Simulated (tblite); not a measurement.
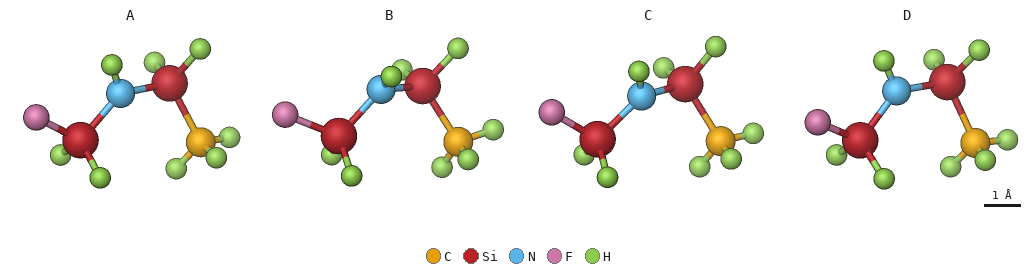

4 geometries from one relaxation of CH$_{8}$FNSi$_{2}$, in shuffled order. Style: ball-and-stick. Shown at a tilt.

These are results of GFN2-xTB geometry optimisation, gas phase (tblite), not measurements. 

### Put them in the order of the run, from the start to the converged end.

B, C, A, D. They are steps 0, 33, 56, 110, at +40.9 kJ/mol, +3.60 kJ/mol, +1.54 kJ/mol relative to the last. Over 110 geometry steps the energy falls by 40.9 kJ/mol. The largest move after the best rigid fit is that of an H atom, 1.11 Å. By element the largest moves are H 1.11 Å, F 0.63 Å, N 0.28 Å, Si 0.23 Å, C 0.05 Å. Some distances before and after: F–Si 1.695 → 1.610 Å, C–H 1.131 → 1.086 Å, N–Si 1.751 → 1.721 Å, C–Si 1.862 → 1.891 Å. Among the angles between lasting bonds that change: Si–N–Si 116.9° → 130.9°, C–Si–N 114.1° → 107.4°, C–Si–H 105.6° → 112.2°. Among other motions, groups turn about C–Si by about 25°. The run took 0.96 s on 1 thread of Arm Neoverse N1, on a shared host.
